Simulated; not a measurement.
# Pd(111) / 1 layer Ir(111) / Pd(111): conductance against the functional, part 2 of 2

Wanted: the least effort in the functional that serves for the transmission of Pd(111) / 1 layer Ir(111) / Pd(111).

unnamed code; plane-wave DFT, LDA, PAW files; ballistic transport by layer matching (Landauer), zero bias (the session's first sound run).

So far, junction conductance per cell (G₀): step 2 (rung 1, LDA) 0.775; step 3 (PBEsol) 0.772; step 4 (PBE) 0.763; step 5 (RPBE) 0.759. Also lead conductance per cell (G₀): step 2 1.37; step 3 1.37; step 4 1.35; step 5 1.34.

## (6) Rung 5, cutoff 500 eV

This rung of a ladder sets the functional to r2scan, with a cutoff of 500 eV.

This step: plane-wave DFT, r2SCAN, PAW files; ballistic transport by layer matching (Landauer), zero bias.

input.yaml reads:

```yaml
crystal:
  lattice:
    - [2.7505039575, 0.0, 0.0]
    - [-1.3752519787, 2.3820063004, 0.0]
    - [0.0, 0.0, 20.1258245309]
  atoms:
    - { symbol: Pd, position: [0.0, 0.0, 0.0557934179] }
    - { symbol: Pd, position: [0.3333333333, 0.6666666667, 0.1673802537] }
    - { symbol: Pd, position: [0.6666666667, 0.3333333333, 0.2789670895] }
    - { symbol: Pd, position: [0.0, 0.0, 0.3905539253] }
    - { symbol: Ir, position: [0.3333333333, 0.6666666667, 0.5] }
    - { symbol: Pd, position: [0.6666666667, 0.3333333333, 0.6094460747] }
    - { symbol: Pd, position: [0.0, 0.0, 0.7210329105] }
    - { symbol: Pd, position: [0.3333333333, 0.6666666667, 0.8326197463] }
    - { symbol: Pd, position: [0.6666666667, 0.3333333333, 0.9442065821] }
kpoints:
  mp_grid: { grid: [13, 13, 2] }
hamiltonian:
  xc: r2scan
scf:
  occupations: { method: fermi_dirac, width: 0.1 }
output:
  transmission:
    leads: [[0, 1]]
    kmesh: [20, 20]
    e_range: [-0.27, 0.27]
    de: 0.036
```

The run is started by

```
$ dft run input.yaml --threads 4 --pin off --max-ram 8192MiB --backend cpu --events-out ev --progress --plain --runs-dir out
```

Numbers of over 12 decimals in the logs are rounded to 6 here.

The program printed:

```text
[...]
Crystal: 9 atoms, lattice volume = 131.859 Å³
Basis set: ecut = 500 eV, 3253 PW (Γ), exchange–correlation on 96×96×600 points (64 copies of the dense FFT grid, shifted against one another)
Bands: 97, of which v1, the nominal top of the filled ones, is band 81 counted from 1 (80 counted from 0)
Symmetry: 12 space group operations
[...]
k-points: 42 of 338
[...]
--- Transmission ---
  basis      : 61 plane waves across, 29 finite elements along
  points     : 44, standing for a mesh of 20 x 20
[...]
filled         : 40.1 meV over the level at which it is neutral
    channels       : 1.232500e0 a spin
[...]
slowest decay  : 0.1679 /Å at (0.3500, 0.3000)
  junction   : crystal 0 to crystal 0, 0.70 to 18.58 Å
    transmission   : 7.217463e-1 a spin
[...]
resistance     : 4.7235e-4 Ω µm² beyond half of each lead's own
[key lines of the parts left out:]
SCF converged after 15 iterations
Free energy (F): -67834.657239 eV
Fermi energy:    20.348647 eV
```

The job ended after 38 s (4 threads of Intel Xeon Platinum 8375C at 2.90GHz (Ice Lake), shared host; peak memory 1.2 GiB; 2.3 min of CPU time).

This step gave:

| Property | Result |
| --- | --- |
| free energy | -67834.6572 eV |
| energy at zero smearing | -67834.4275 eV |
| Fermi energy | 20.35 eV |
| step of the lead's potential | 2.4 meV |
| ballistic conductance of the lead | 1.53e15 S/m² |
| estimated errors of the lead's conductance | 0, 5.3, 13.4 % (band edges, k-mesh, distance from neutral) |
| lead conductance per cell | 1.297 G₀ |
| conductance of the junction | 8.90e14 S/m² |
| junction conductance per cell | 0.7522 G₀ |
| estimated errors of the junction's conductance | 0.4, 0, 5.7, 2.6, 9.6 % (energy step, band edges, k-mesh, leads' steps, distance from neutral) |
| area resistance that the stack adds (contact term taken off, spin by spin) | 0.4723 fΩ m² |

Per spin. The transmission, zone mean by energy, zero at the Fermi level:

```
energy (eV)  transmission, zone mean
     -0.270                     1.16
     -0.234                     1.19
     -0.198                     1.15
     -0.162                     1.15
     -0.126                     1.08
     -0.090                    0.925
     -0.054                    0.822
     -0.018                    0.762
      0.018                    0.722
      0.054                    0.661
      0.090                    0.652
      0.126                    0.609
      0.162                    0.535
      0.198                    0.535
      0.234                    0.485
      0.270                    0.438
```

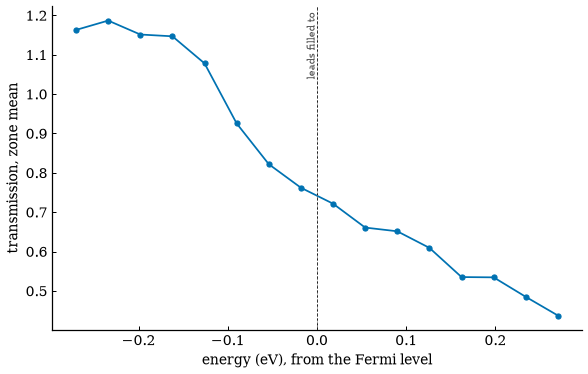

Transmission, zone mean against energy.

The conductance of the junction is 8.9e14 S/m², 0.90 % under the 9.0e14 S/m² of the last finished run, within the error estimates, leads' steps apart, of 12 and 9.6 %.

## (7) Cost and result by level

Times are for 4 threads of Intel Xeon Platinum 8375C at 2.90GHz (Ice Lake), shared host. The runs compared:

```
no.    rung  conductance of the junction (S/m²)  area resistance that the stack adds (contact term taken off, spin by spin) (fΩ m²)  time  memory (GiB)
  1     lda                             9.16e14                                                                              0.4763  33 s          0.81
  2  pbesol                             9.13e14                                                                              0.4770  29 s          0.82
  3     pbe                             9.03e14                                                                              0.4791  25 s          0.83
  4    rpbe                             8.98e14                                                                              0.4814  24 s          0.83
  5  r2scan                             8.90e14                                                                              0.4723  38 s           1.2
```

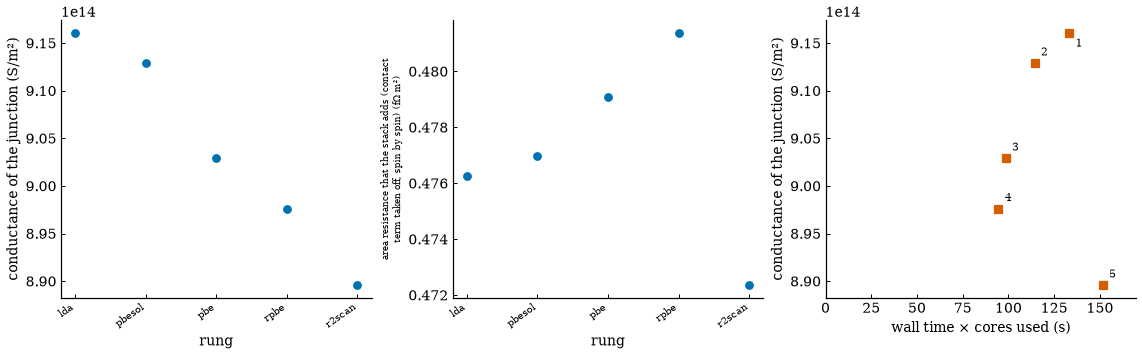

The series as plots; the last panel sets the first result against cost, with the runs numbered as in the table.

The runs together. Transmission, zone mean against energy, zero at the Fermi level:

```
energy (eV)    lda  pbesol    pbe   rpbe  r2scan
     -0.270   1.25    1.22   1.19   1.18    1.16
     -0.234   1.28    1.28   1.24   1.23    1.19
     -0.198   1.23    1.22   1.21   1.21    1.15
     -0.162   1.23    1.23   1.21   1.20    1.15
     -0.126   1.17    1.15   1.14   1.13    1.08
     -0.090   1.04    1.03   1.03  0.999   0.925
     -0.054  0.899   0.896  0.884  0.862   0.822
     -0.018  0.795   0.792  0.778  0.775   0.762
      0.018  0.717   0.716  0.715  0.712   0.722
      0.054  0.691   0.690  0.685  0.682   0.661
      0.090  0.674   0.673  0.668  0.665   0.652
      0.126  0.647   0.644  0.635  0.629   0.609
      0.162  0.541   0.541  0.535  0.532   0.535
      0.198  0.536   0.535  0.531  0.528   0.535
      0.234  0.494   0.492  0.479  0.476   0.485
      0.270  0.463   0.462  0.454  0.445   0.438
```

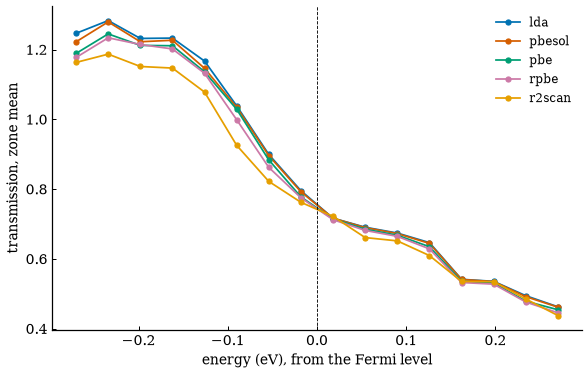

Transmission, zone mean against energy.

## (8) Results

- conductance, functional lda: 0.9161×10¹⁵ S/m²
- conductance, functional pbesol: 0.9129×10¹⁵ S/m²
- conductance, functional pbe: 0.9029×10¹⁵ S/m²
- conductance, functional rpbe: 0.8976×10¹⁵ S/m²
- conductance, functional r2scan: 0.8896×10¹⁵ S/m²

**Reading.** Over the ladder the conductance spans 3.0 %. The choices span 3.0 % in the conductance and a factor of 1.6 in time; none of them is the reference. Spin-orbit coupling is left out, which matters for Ir. The program's error estimates for the conductances, leads' steps apart, run from 9.6 to 13 %. Ir(111) is stretched by 1.3 % in plane to fit Pd(111).

[Logs are printed without paths, hosts, clocks, repeated set-up lines and the standing remarks that a program may print on its own settings, such as how far it seeks lower states.]

[Hosts, paths, dates, database ids (printed as entryN), source tags and the programs' standing remarks are cut or masked in the printed files.]
